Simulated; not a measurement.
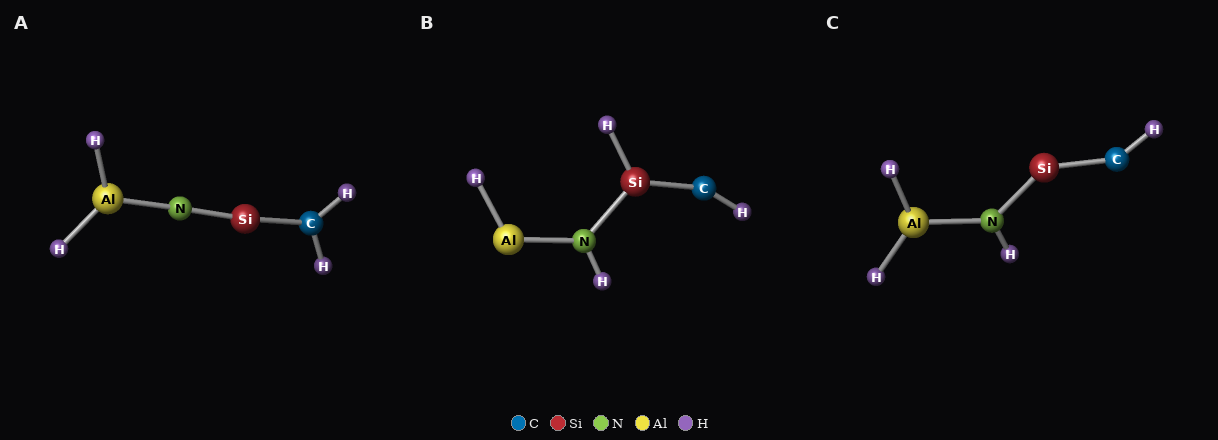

3 stationary structures of one formula. Geometries: PBE-D4/def2-SVP. Electronic energies: PBE-D4/def2-SVP, without zero-point energy. No frequency run is at hand to confirm each as a minimum. Each is one conformer, not always the lowest.

Which structure is the most stable?

Answer. A is lowest; C lies 23.6 kcal/mol above it, B lies 46.5 kcal/mol above it.

Time and hardware: 3 timed runs behind this (inputs of 8 atoms) needed 20 to 43 s of wall time each, on 2 threads of Arm Neoverse V1. The hosts were shared with other jobs. The program was a development build.
